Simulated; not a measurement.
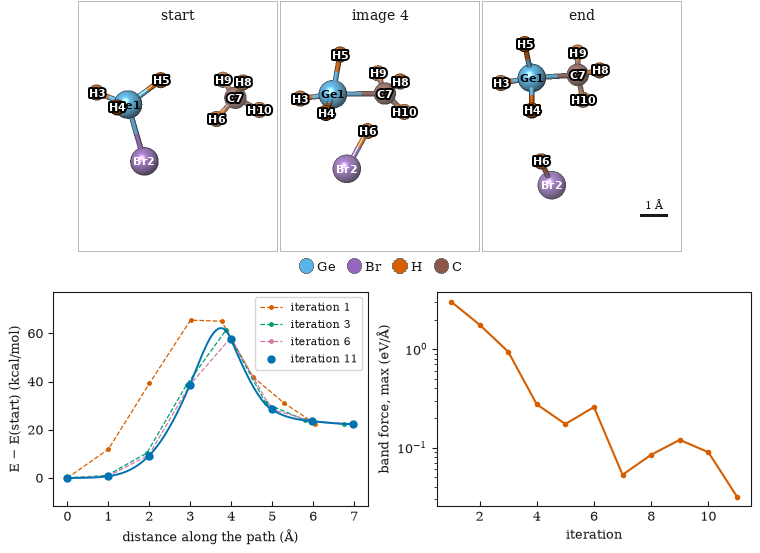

NEB run on CH₇BrGe, made up of GeH₃Br and CH$_{4}$. Images are numbered from 0 (start) to 7 (end). The plot follows the band through its iterations. The picture is a ball-and-stick view, seen at a tilt.

Level of theory: RKS PBE0/def2-SVP. Set-up: 6 movable images; no climbing image; force threshold 0.05 eV/Å; iteration limit 60; starting path through a guess of the saddle point.

How did the profile develop, and is the result final?

Answer. The run is converged, with reservations. The band converged in 11 iterations. The largest component of the band force went from 3 to 0.032 eV/Å. No image climbed, so unless symmetry puts the highest image on the saddle point, the true maximum along this path can be higher. The first iteration put the highest image at 65.5 kcal/mol. Forward barrier 57.7 kcal/mol, backward barrier 35.3 kcal/mol, with image 4 at the top; the reaction energy is +22.3 kcal/mol.

Limits of the set-up: the start holds two separate molecules, 3.0 Å apart at their closest, whose relative position is a soft coordinate and is computed without a dispersion correction.

Run time: the PBE0/def2-SVP path search behind this (10 atoms in its input) took 2.7 min (wall time) on 2 threads of Intel Xeon Platinum 8488C (Sapphire Rapids), with a peak memory of 0.31 GiB. The host was shared, so the time is rough. The program was a development build.
